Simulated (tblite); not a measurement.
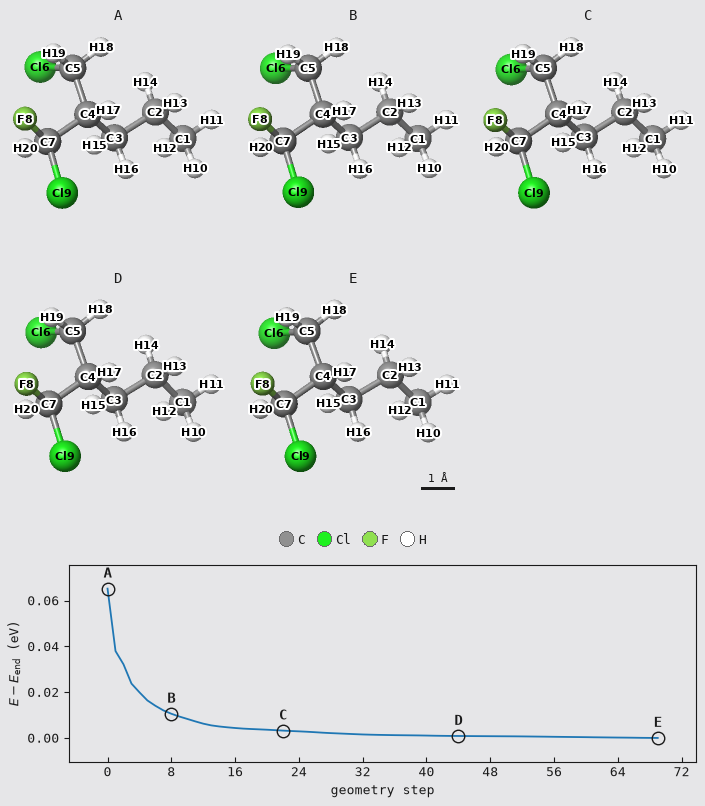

Frames of a relaxation of C6H11Cl2F, marked on the history of the run. The picture is a ball-and-stick view, seen at a tilt.

These are results of GFN2-xTB geometry optimisation, gas phase in tblite, not measurements. 

Q: Describe the path.

A: Over 69 geometry steps the energy falls by 0.065 eV. The largest move after the best rigid fit is that of H15, 0.15 Å. Largest moves by element: H 0.15 Å, Cl 0.14 Å, F 0.13 Å, C 0.05 Å. Near-neighbour distances that change, for instance: C2–C3 1.547 → 1.528 Å, C1–H11 1.104 → 1.087 Å, C2–H13 1.079 → 1.092 Å, C1–C2 1.512 → 1.524 Å. Bond angles that change, for instance: H18–C5–H19 106.5° → 109.7°, C4–C3–H15 111.4° → 109.2°, C4–C5–Cl6 113.8° → 111.6°. From step 0 to 8: Cl and H atoms move most (0.05 Å), energy −0.055 eV. From step 8 to 22: Cl9 moves most (0.04 Å), energy −0.007 eV. From step 22 to 44: F8 moves most (0.06 Å), energy −0.002 eV. From step 44 to 69: Cl6 moves most (0.06 Å), energy −0.001 eV.

```csv
step,"E − E(0), eV"
0,0.0000
1,-0.0273
2,-0.0330
3,-0.0415
4,-0.0453
5,-0.0488
6,-0.0511
7,-0.0531
8,-0.0546
9,-0.0558
10,-0.0569
13,-0.0597
16,-0.0608
19,-0.0614
22,-0.0620
26,-0.0627
29,-0.0632
32,-0.0637
35,-0.0639
38,-0.0640
41,-0.0642
44,-0.0643
47,-0.0644
50,-0.0645
53,-0.0646
57,-0.0647
60,-0.0648
63,-0.0650
66,-0.0651
69,-0.0652
```
